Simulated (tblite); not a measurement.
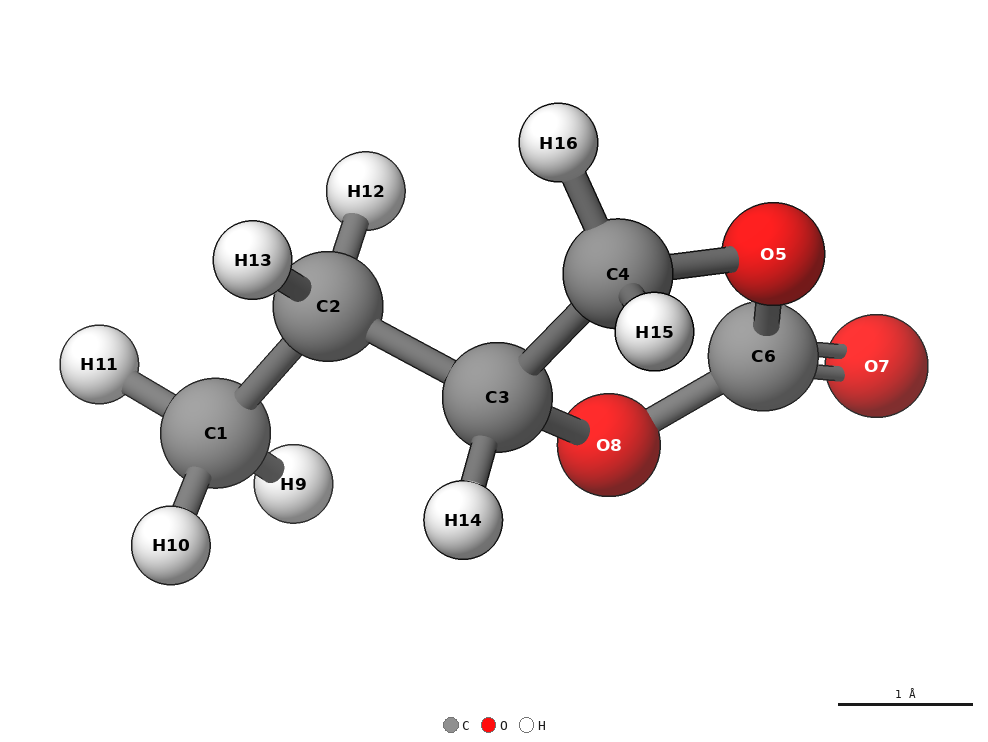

Orthographic view with a scale bar. Computed geometry: GFN2-xTB optimisation. A GFN2-xTB frequency run at this geometry shows a minimum.

Reconstruct the coordinates (Å) as seen: x to the right, y up, z towards the viewer, origin at the mean of the atomic positions.

```xyz
16
C5H8O3
C   -1.92  -0.59  -0.90
C   -1.08   0.36  -0.07
C    0.20  -0.32   0.44
C    1.10   0.61   1.28
O    2.27   0.75   0.49
C    2.19  -0.01  -0.61
O    3.04  -0.09  -1.43
O    1.03  -0.68  -0.65
H   -1.33  -0.97  -1.74
H   -2.26  -1.43  -0.30
H   -2.79  -0.08  -1.29
H   -0.79   1.23  -0.67
H   -1.64   0.71   0.80
H   -0.06  -1.24   0.97
H    1.38   0.17   2.24
H    0.66   1.59   1.43
```
